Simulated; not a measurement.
**Molecular dynamics, with input and output: TiH4Cl2O3 (part 1 of 4)**

- system: TiH4Cl2O3
- method: RHF/def2-SVP

It belongs to a series of runs on one base structure; here: dynamics from the highest image of the converged band. Figures and captions count atoms from 1; the log counts them from 0 in places.

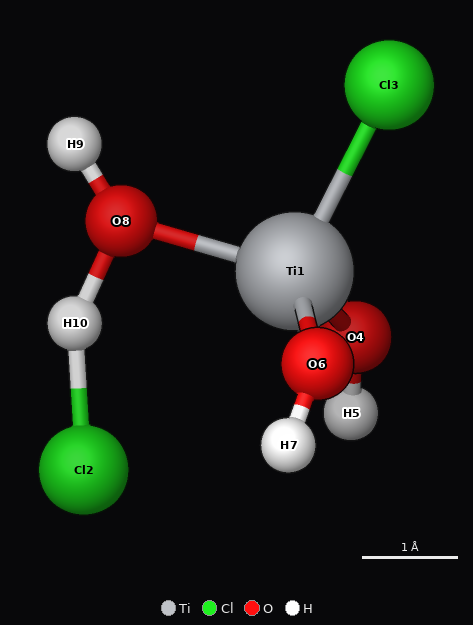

The starting structure (ball-and-stick view, seen on its broad side; atoms are numbered from 1 in the order of the input). Sticks mark near contacts. Bond lengths as drawn: Cl–H 1.55 Å, Cl–Ti 2.23 Å, H–O 0.95 to 1.19 Å and O–Ti 1.73 to 1.91 Å.

Input:
```yaml
crystal:
  periodic: [false, false, false]
  atoms:
    - { symbol: Ti, position_ang: [0.309532, 0.208783, -0.316869] }
    - { symbol: Cl, position_ang: [-1.064747, 0.62546, 2.408473] }
    - { symbol: Cl, position_ang: [1.891752, 0.1575, -1.88077] }
    - { symbol: O, position_ang: [-0.980318, 1.213578, -0.879669] }
    - { symbol: H, position_ang: [-1.851313, 1.484542, -0.62544] }
    - { symbol: O, position_ang: [-0.163357, -1.422334, 0.019627] }
    - { symbol: H, position_ang: [-0.754312, -1.819519, 0.646177] }
    - { symbol: O, position_ang: [1.24696, 1.001445, 1.148365] }
    - { symbol: H, position_ang: [2.122104, 1.323465, 1.317679] }
    - { symbol: H, position_ang: [0.3774, 0.969677, 1.962029] }
basis:
  gaussian: { orbitals: def2-SVP }
hamiltonian:
  xc: hf
md:
  timestep: 0.5
  n_steps: 200
  ensemble: nve
  temperature: 300.0
  initial_velocities: maxwell_boltzmann
  seed: 5728
```

Run on 4 threads of AMD EPYC (Zen 5), 32 GiB of memory available, shared host.

Command:
```bash
dft run input.yaml --threads 4 --pin off --max-ram 5120MiB --backend cpu --events-out ev --progress --plain --runs-dir out
```

The program's output:
```
Engine: dft, x86_64-unknown-linux-gnu
Functional definition: HF
  exchange = exact_x
  correlation = 0
1390 factors; integrals over basis functions are off by at most 2.7e-4 eV
mean field evaluation 1: about -54248.3456 eV, gradient 6.7e1 eV
mean field evaluation 2: about -54248.4600 eV, gradient 6.7e1 eV
mean field evaluation 4: about -54257.6250 eV, gradient 7.6e0 eV
mean field evaluation 8: about -54257.7988 eV, gradient 4.4e-1 eV
mean field -54257.79961640 eV, -1993.9373586453 hartree, gradient 4.1e-5 eV, S^2 0.000000; 0 other end points of the search recorded, 0 dependent functions left out
the calculation of the forces begins
reference -54257.79961640 eV, -1993.9373586453 hartree; 42, 42 occupied and 87, 87 virtual orbitals, 1390 factors
md step     0: t =     0.00 fs  T =   300.0 K  F+E_penalty+E_count = -54257.79961640 eV  E_kin = 0.310224 eV  conserved = -54257.48939240 eV  (43 SCF iters)
these checks for a lower state are left out or cut short: starts, cluster_reference, orbital_swaps, neighbouring_geometries, increment
1390 factors; integrals over basis functions are off by at most 2.9e-4 eV
mean field evaluation 16: about -54257.7925 eV, gradient 1.0e0 eV
mean field -54257.79487014 eV, -1993.9371842234 hartree, gradient 1.2e-5 eV, S^2 0.000000; 0 other end points of the search recorded, 0 dependent functions left out
the calculation of the forces begins
reference -54257.79487014 eV, -1993.9371842234 hartree; 42, 42 occupied and 87, 87 virtual orbitals, 1390 factors
md step     1: t =     0.50 fs  T =   295.6 K  F+E_penalty+E_count = -54257.79487014 eV  E_kin = 0.305652 eV  conserved = -54257.48921819 eV  (43 SCF iters)
[... from here on the SCF iterations and repeated set-up lines of each step are left out, up to the last step ...]
md step     2: t =     1.00 fs  T =   284.7 K  F+E_penalty+E_count = -54257.78317945 eV  E_kin = 0.294361 eV  conserved = -54257.48881805 eV  (43 SCF iters)
md step     3: t =     1.50 fs  T =   272.9 K  F+E_penalty+E_count = -54257.77065748 eV  E_kin = 0.282227 eV  conserved = -54257.48843009 eV  (43 SCF iters)
md step     4: t =     2.00 fs  T =   265.9 K  F+E_penalty+E_count = -54257.76324618 eV  E_kin = 0.274963 eV  conserved = -54257.48828329 eV  (44 SCF iters)
md step     5: t =     2.50 fs  T =   265.7 K  F+E_penalty+E_count = -54257.76321885 eV  E_kin = 0.274765 eV  conserved = -54257.48845367 eV  (44 SCF iters)
md step     6: t =     3.00 fs  T =   270.0 K  F+E_penalty+E_count = -54257.76800247 eV  E_kin = 0.279179 eV  conserved = -54257.48882387 eV  (44 SCF iters)
md step     7: t =     3.50 fs  T =   273.4 K  F+E_penalty+E_count = -54257.77193848 eV  E_kin = 0.282765 eV  conserved = -54257.48917311 eV  (43 SCF iters)
md step     8: t =     4.00 fs  T =   271.1 K  F+E_penalty+E_count = -54257.76967075 eV  E_kin = 0.280361 eV  conserved = -54257.48930936 eV  (43 SCF iters)
md step     9: t =     4.50 fs  T =   261.1 K  F+E_penalty+E_count = -54257.75914724 eV  E_kin = 0.269991 eV  conserved = -54257.48915585 eV  (43 SCF iters)
md step    10: t =     5.00 fs  T =   245.7 K  F+E_penalty+E_count = -54257.74282422 eV  E_kin = 0.254043 eV  conserved = -54257.48878149 eV  (43 SCF iters)
md step    11: t =     5.50 fs  T =   230.3 K  F+E_penalty+E_count = -54257.72655226 eV  E_kin = 0.238168 eV  conserved = -54257.48838404 eV  (43 SCF iters)
md step    12: t =     6.00 fs  T =   220.8 K  F+E_penalty+E_count = -54257.71647491 eV  E_kin = 0.228274 eV  conserved = -54257.48820051 eV  (43 SCF iters)
md step    13: t =     6.50 fs  T =   219.6 K  F+E_penalty+E_count = -54257.71540363 eV  E_kin = 0.227048 eV  conserved = -54257.48835521 eV  (43 SCF iters)
md step    14: t =     7.00 fs  T =   224.6 K  F+E_penalty+E_count = -54257.72096493 eV  E_kin = 0.232208 eV  conserved = -54257.48875710 eV  (43 SCF iters)
md step    15: t =     7.50 fs  T =   230.0 K  F+E_penalty+E_count = -54257.72700242 eV  E_kin = 0.237847 eV  conserved = -54257.48915498 eV  (43 SCF iters)
md step    16: t =     8.00 fs  T =   230.2 K  F+E_penalty+E_count = -54257.72740296 eV  E_kin = 0.238095 eV  conserved = -54257.48930770 eV  (43 SCF iters)
md step    17: t =     8.50 fs  T =   223.1 K  F+E_penalty+E_count = -54257.71980231 eV  E_kin = 0.230670 eV  conserved = -54257.48913191 eV  (43 SCF iters)
md step    18: t =     9.00 fs  T =   211.0 K  F+E_penalty+E_count = -54257.70689328 eV  E_kin = 0.218150 eV  conserved = -54257.48874352 eV  (43 SCF iters)
md step    19: t =     9.50 fs  T =   199.5 K  F+E_penalty+E_count = -54257.69465654 eV  E_kin = 0.206269 eV  conserved = -54257.48838736 eV  (69 SCF iters)
md step    20: t =    10.00 fs  T =   193.7 K  F+E_penalty+E_count = -54257.68861079 eV  E_kin = 0.200325 eV  conserved = -54257.48828628 eV  (43 SCF iters)
md step    21: t =    10.50 fs  T =   195.2 K  F+E_penalty+E_count = -54257.69040082 eV  E_kin = 0.201903 eV  conserved = -54257.48849818 eV  (43 SCF iters)
md step    22: t =    11.00 fs  T =   201.1 K  F+E_penalty+E_count = -54257.69688289 eV  E_kin = 0.207994 eV  conserved = -54257.48888881 eV  (43 SCF iters)
md step    23: t =    11.50 fs  T =   205.9 K  F+E_penalty+E_count = -54257.70213284 eV  E_kin = 0.212898 eV  conserved = -54257.48923458 eV  (42 SCF iters)
md step    24: t =    12.00 fs  T =   204.6 K  F+E_penalty+E_count = -54257.70087809 eV  E_kin = 0.211524 eV  conserved = -54257.48935450 eV  (43 SCF iters)
md step    25: t =    12.50 fs  T =   195.5 K  F+E_penalty+E_count = -54257.69133756 eV  E_kin = 0.202151 eV  conserved = -54257.48918691 eV  (43 SCF iters)
md step    26: t =    13.00 fs  T =   181.2 K  F+E_penalty+E_count = -54257.67619548 eV  E_kin = 0.187383 eV  conserved = -54257.48881222 eV  (44 SCF iters)
md step    27: t =    13.50 fs  T =   167.2 K  F+E_penalty+E_count = -54257.66131013 eV  E_kin = 0.172878 eV  conserved = -54257.48843212 eV  (44 SCF iters)
md step    28: t =    14.00 fs  T =   158.9 K  F+E_penalty+E_count = -54257.65255124 eV  E_kin = 0.164272 eV  conserved = -54257.48827933 eV  (44 SCF iters)
md step    29: t =    14.50 fs  T =   158.4 K  F+E_penalty+E_count = -54257.65225378 eV  E_kin = 0.163790 eV  conserved = -54257.48846428 eV  (43 SCF iters)
md step    30: t =    15.00 fs  T =   163.1 K  F+E_penalty+E_count = -54257.65758675 eV  E_kin = 0.168710 eV  conserved = -54257.48887709 eV  (44 SCF iters)
md step    31: t =    15.50 fs  T =   167.3 K  F+E_penalty+E_count = -54257.66224394 eV  E_kin = 0.172991 eV  conserved = -54257.48925247 eV  (44 SCF iters)
md step    32: t =    16.00 fs  T =   165.5 K  F+E_penalty+E_count = -54257.66047960 eV  E_kin = 0.171131 eV  conserved = -54257.48934832 eV  (44 SCF iters)
md step    33: t =    16.50 fs  T =   156.4 K  F+E_penalty+E_count = -54257.65081336 eV  E_kin = 0.161716 eV  conserved = -54257.48909708 eV  (44 SCF iters)
md step    34: t =    17.00 fs  T =   143.6 K  F+E_penalty+E_count = -54257.63709033 eV  E_kin = 0.148451 eV  conserved = -54257.48863943 eV  (44 SCF iters)
md step    35: t =    17.50 fs  T =   133.5 K  F+E_penalty+E_count = -54257.62632875 eV  E_kin = 0.138089 eV  conserved = -54257.48823984 eV  (44 SCF iters)
md step    36: t =    18.00 fs  T =   132.0 K  F+E_penalty+E_count = -54257.62467001 eV  E_kin = 0.136546 eV  conserved = -54257.48812370 eV  (43 SCF iters)
md step    37: t =    18.50 fs  T =   140.8 K  F+E_penalty+E_count = -54257.63392138 eV  E_kin = 0.145582 eV  conserved = -54257.48833918 eV  (44 SCF iters)
md step    38: t =    19.00 fs  T =   156.7 K  F+E_penalty+E_count = -54257.65078801 eV  E_kin = 0.162043 eV  conserved = -54257.48874474 eV  (44 SCF iters)
md step    39: t =    19.50 fs  T =   173.9 K  F+E_penalty+E_count = -54257.66899399 eV  E_kin = 0.179872 eV  conserved = -54257.48912153 eV  (44 SCF iters)
md step    40: t =    20.00 fs  T =   187.0 K  F+E_penalty+E_count = -54257.68266935 eV  E_kin = 0.193374 eV  conserved = -54257.48929514 eV  (44 SCF iters)
md step    41: t =    20.50 fs  T =   193.3 K  F+E_penalty+E_count = -54257.68911488 eV  E_kin = 0.199916 eV  conserved = -54257.48919863 eV  (44 SCF iters)
md step    42: t =    21.00 fs  T =   194.3 K  F+E_penalty+E_count = -54257.68986469 eV  E_kin = 0.200972 eV  conserved = -54257.48889227 eV  (44 SCF iters)
md step    43: t =    21.50 fs  T =   194.5 K  F+E_penalty+E_count = -54257.68969113 eV  E_kin = 0.201136 eV  conserved = -54257.48855492 eV  (44 SCF iters)
md step    44: t =    22.00 fs  T =   198.6 K  F+E_penalty+E_count = -54257.69377596 eV  E_kin = 0.205367 eV  conserved = -54257.48840931 eV  (43 SCF iters)
md step    45: t =    22.50 fs  T =   208.6 K  F+E_penalty+E_count = -54257.70430192 eV  E_kin = 0.215726 eV  conserved = -54257.48857639 eV  (45 SCF iters)
md step    46: t =    23.00 fs  T =   222.1 K  F+E_penalty+E_count = -54257.71866984 eV  E_kin = 0.229704 eV  conserved = -54257.48896611 eV  (44 SCF iters)
md step    47: t =    23.50 fs  T =   233.6 K  F+E_penalty+E_count = -54257.73089806 eV  E_kin = 0.241570 eV  conserved = -54257.48932785 eV  (44 SCF iters)
md step    48: t =    24.00 fs  T =   237.9 K  F+E_penalty+E_count = -54257.73543091 eV  E_kin = 0.246005 eV  conserved = -54257.48942600 eV  (44 SCF iters)
md step    49: t =    24.50 fs  T =   233.6 K  F+E_penalty+E_count = -54257.73073190 eV  E_kin = 0.241536 eV  conserved = -54257.48919588 eV  (44 SCF iters)
md step    50: t =    25.00 fs  T =   223.9 K  F+E_penalty+E_count = -54257.72029108 eV  E_kin = 0.231514 eV  conserved = -54257.48877757 eV  (44 SCF iters)
md step    51: t =    25.50 fs  T =   214.7 K  F+E_penalty+E_count = -54257.71049136 eV  E_kin = 0.222067 eV  conserved = -54257.48842390 eV  (70 SCF iters)
md step    52: t =    26.00 fs  T =   211.2 K  F+E_penalty+E_count = -54257.70675563 eV  E_kin = 0.218421 eV  conserved = -54257.48833466 eV  (44 SCF iters)
md step    53: t =    26.50 fs  T =   214.6 K  F+E_penalty+E_count = -54257.71048350 eV  E_kin = 0.221952 eV  conserved = -54257.48853192 eV  (44 SCF iters)
md step    54: t =    27.00 fs  T =   222.2 K  F+E_penalty+E_count = -54257.71867086 eV  E_kin = 0.229804 eV  conserved = -54257.48886713 eV  (43 SCF iters)
md step    55: t =    27.50 fs  T =   229.2 K  F+E_penalty+E_count = -54257.72614480 eV  E_kin = 0.237009 eV  conserved = -54257.48913605 eV  (44 SCF iters)
md step    56: t =    28.00 fs  T =   231.6 K  F+E_penalty+E_count = -54257.72873119 eV  E_kin = 0.239541 eV  conserved = -54257.48919044 eV  (45 SCF iters)
md step    57: t =    28.50 fs  T =   228.8 K  F+E_penalty+E_count = -54257.72561034 eV  E_kin = 0.236620 eV  conserved = -54257.48899045 eV  (44 SCF iters)
md step    58: t =    29.00 fs  T =   223.7 K  F+E_penalty+E_count = -54257.71994790 eV  E_kin = 0.231329 eV  conserved = -54257.48861854 eV  (44 SCF iters)
md step    59: t =    29.50 fs  T =   221.7 K  F+E_penalty+E_count = -54257.71754818 eV  E_kin = 0.229282 eV  conserved = -54257.48826584 eV  (46 SCF iters)
md step    60: t =    30.00 fs  T =   227.9 K  F+E_penalty+E_count = -54257.72384021 eV  E_kin = 0.235688 eV  conserved = -54257.48815236 eV  (45 SCF iters)
md step    61: t =    30.50 fs  T =   243.8 K  F+E_penalty+E_count = -54257.74052180 eV  E_kin = 0.252139 eV  conserved = -54257.48838318 eV  (45 SCF iters)
md step    62: t =    31.00 fs  T =   266.1 K  F+E_penalty+E_count = -54257.76402422 eV  E_kin = 0.275174 eV  conserved = -54257.48885021 eV  (45 SCF iters)
md step    63: t =    31.50 fs  T =   288.1 K  F+E_penalty+E_count = -54257.78719070 eV  E_kin = 0.297899 eV  conserved = -54257.48929194 eV  (45 SCF iters)
md step    64: t =    32.00 fs  T =   303.5 K  F+E_penalty+E_count = -54257.80327014 eV  E_kin = 0.313805 eV  conserved = -54257.48946552 eV  (44 SCF iters)
md step    65: t =    32.50 fs  T =   309.8 K  F+E_penalty+E_count = -54257.80963112 eV  E_kin = 0.320334 eV  conserved = -54257.48929716 eV  (44 SCF iters)
md step    66: t =    33.00 fs  T =   309.4 K  F+E_penalty+E_count = -54257.80890497 eV  E_kin = 0.319990 eV  conserved = -54257.48891521 eV  (45 SCF iters)
md step    67: t =    33.50 fs  T =   308.0 K  F+E_penalty+E_count = -54257.80701480 eV  E_kin = 0.318450 eV  conserved = -54257.48856432 eV  (44 SCF iters)
md step    68: t =    34.00 fs  T =   310.4 K  F+E_penalty+E_count = -54257.80942304 eV  E_kin = 0.320973 eV  conserved = -54257.48845052 eV  (44 SCF iters)
md step    69: t =    34.50 fs  T =   318.5 K  F+E_penalty+E_count = -54257.81795657 eV  E_kin = 0.329335 eV  conserved = -54257.48862160 eV  (45 SCF iters)
md step    70: t =    35.00 fs  T =   329.8 K  F+E_penalty+E_count = -54257.83003539 eV  E_kin = 0.341073 eV  conserved = -54257.48896215 eV  (44 SCF iters)
md step    71: t =    35.50 fs  T =   339.6 K  F+E_penalty+E_count = -54257.84042681 eV  E_kin = 0.351146 eV  conserved = -54257.48928082 eV  (44 SCF iters)
md step    72: t =    36.00 fs  T =   343.1 K  F+E_penalty+E_count = -54257.84423523 eV  E_kin = 0.354829 eV  conserved = -54257.48940654 eV  (45 SCF iters)
md step    73: t =    36.50 fs  T =   338.8 K  F+E_penalty+E_count = -54257.83959984 eV  E_kin = 0.350344 eV  conserved = -54257.48925627 eV  (44 SCF iters)
md step    74: t =    37.00 fs  T =   328.9 K  F+E_penalty+E_count = -54257.82896807 eV  E_kin = 0.340088 eV  conserved = -54257.48887999 eV  (46 SCF iters)
md step    75: t =    37.50 fs  T =   318.9 K  F+E_penalty+E_count = -54257.81824565 eV  E_kin = 0.329782 eV  conserved = -54257.48846340 eV  (44 SCF iters)
md step    76: t =    38.00 fs  T =   314.9 K  F+E_penalty+E_count = -54257.81387804 eV  E_kin = 0.325635 eV  conserved = -54257.48824258 eV  (44 SCF iters)
md step    77: t =    38.50 fs  T =   320.0 K  F+E_penalty+E_count = -54257.81925526 eV  E_kin = 0.330909 eV  conserved = -54257.48834661 eV  (44 SCF iters)
md step    78: t =    39.00 fs  T =   332.8 K  F+E_penalty+E_count = -54257.83278985 eV  E_kin = 0.344095 eV  conserved = -54257.48869452 eV  (44 SCF iters)
md step    79: t =    39.50 fs  T =   348.2 K  F+E_penalty+E_count = -54257.84915495 eV  E_kin = 0.360102 eV  conserved = -54257.48905343 eV  (44 SCF iters)
md step    80: t =    40.00 fs  T =   361.3 K  F+E_penalty+E_count = -54257.86282305 eV  E_kin = 0.373617 eV  conserved = -54257.48920580 eV  (44 SCF iters)
md step    81: t =    40.50 fs  T =   369.7 K  F+E_penalty+E_count = -54257.87139897 eV  E_kin = 0.382310 eV  conserved = -54257.48908946 eV  (44 SCF iters)
md step    82: t =    41.00 fs  T =   375.0 K  F+E_penalty+E_count = -54257.87660820 eV  E_kin = 0.387786 eV  conserved = -54257.48882178 eV  (43 SCF iters)
md step    83: t =    41.50 fs  T =   380.9 K  F+E_penalty+E_count = -54257.88253682 eV  E_kin = 0.393929 eV  conserved = -54257.48860774 eV  (70 SCF iters)
md step    84: t =    42.00 fs  T =   390.6 K  F+E_penalty+E_count = -54257.89251559 eV  E_kin = 0.403922 eV  conserved = -54257.48859397 eV  (44 SCF iters)
md step    85: t =    42.50 fs  T =   404.3 K  F+E_penalty+E_count = -54257.90684886 eV  E_kin = 0.418071 eV  conserved = -54257.48877746 eV  (44 SCF iters)
md step    86: t =    43.00 fs  T =   419.4 K  F+E_penalty+E_count = -54257.92277314 eV  E_kin = 0.433735 eV  conserved = -54257.48903816 eV  (44 SCF iters)
md step    87: t =    43.50 fs  T =   432.2 K  F+E_penalty+E_count = -54257.93621871 eV  E_kin = 0.446975 eV  conserved = -54257.48924364 eV  (44 SCF iters)
md step    88: t =    44.00 fs  T =   439.6 K  F+E_penalty+E_count = -54257.94388088 eV  E_kin = 0.454569 eV  conserved = -54257.48931156 eV  (44 SCF iters)
md step    89: t =    44.50 fs  T =   440.4 K  F+E_penalty+E_count = -54257.94458968 eV  E_kin = 0.455378 eV  conserved = -54257.48921170 eV  (44 SCF iters)
md step    90: t =    45.00 fs  T =   436.0 K  F+E_penalty+E_count = -54257.93982063 eV  E_kin = 0.450853 eV  conserved = -54257.48896780 eV  (44 SCF iters)
md step    91: t =    45.50 fs  T =   429.9 K  F+E_penalty+E_count = -54257.93326574 eV  E_kin = 0.444582 eV  conserved = -54257.48868378 eV  (44 SCF iters)
md step    92: t =    46.00 fs  T =   426.1 K  F+E_penalty+E_count = -54257.92916759 eV  E_kin = 0.440641 eV  conserved = -54257.48852625 eV  (44 SCF iters)
md step    93: t =    46.50 fs  T =   426.7 K  F+E_penalty+E_count = -54257.92980931 eV  E_kin = 0.441198 eV  conserved = -54257.48861174 eV  (44 SCF iters)
md step    94: t =    47.00 fs  T =   430.3 K  F+E_penalty+E_count = -54257.93383838 eV  E_kin = 0.444951 eV  conserved = -54257.48888772 eV  (44 SCF iters)
md step    95: t =    47.50 fs  T =   433.2 K  F+E_penalty+E_count = -54257.93710616 eV  E_kin = 0.447959 eV  conserved = -54257.48914696 eV  (44 SCF iters)
md step    96: t =    48.00 fs  T =   431.9 K  F+E_penalty+E_count = -54257.93577357 eV  E_kin = 0.446593 eV  conserved = -54257.48918024 eV  (44 SCF iters)
md step    97: t =    48.50 fs  T =   426.0 K  F+E_penalty+E_count = -54257.92944070 eV  E_kin = 0.440509 eV  conserved = -54257.48893133 eV  (44 SCF iters)
md step    98: t =    49.00 fs  T =   419.2 K  F+E_penalty+E_count = -54257.92198080 eV  E_kin = 0.433443 eV  conserved = -54257.48853828 eV  (44 SCF iters)
md step    99: t =    49.50 fs  T =   417.0 K  F+E_penalty+E_count = -54257.91943155 eV  E_kin = 0.431188 eV  conserved = -54257.48824339 eV  (44 SCF iters)
md step   100: t =    50.00 fs  T =   423.6 K  F+E_penalty+E_count = -54257.92631577 eV  E_kin = 0.438086 eV  conserved = -54257.48822988 eV  (44 SCF iters)
md step   101: t =    50.50 fs  T =   439.4 K  F+E_penalty+E_count = -54257.94284598 eV  E_kin = 0.454342 eV  conserved = -54257.48850375 eV  (43 SCF iters)
md step   102: t =    51.00 fs  T =   460.2 K  F+E_penalty+E_count = -54257.96479470 eV  E_kin = 0.475886 eV  conserved = -54257.48890828 eV  (44 SCF iters)
md step   103: t =    51.50 fs  T =   480.3 K  F+E_penalty+E_count = -54257.98586431 eV  E_kin = 0.496626 eV  conserved = -54257.48923786 eV  (44 SCF iters)
md step   104: t =    52.00 fs  T =   494.7 K  F+E_penalty+E_count = -54258.00088059 eV  E_kin = 0.511534 eV  conserved = -54257.48934631 eV  (44 SCF iters)
md step   105: t =    52.50 fs  T =   501.8 K  F+E_penalty+E_count = -54258.00812794 eV  E_kin = 0.518933 eV  conserved = -54257.48919469 eV  (43 SCF iters)
```

Run time: the run behind this (10 atoms in its input) needed 2.6 min (wall time) on 4 threads of AMD EPYC 9R45 (Zen 5). The machine was shared with other jobs. The program was a development build.
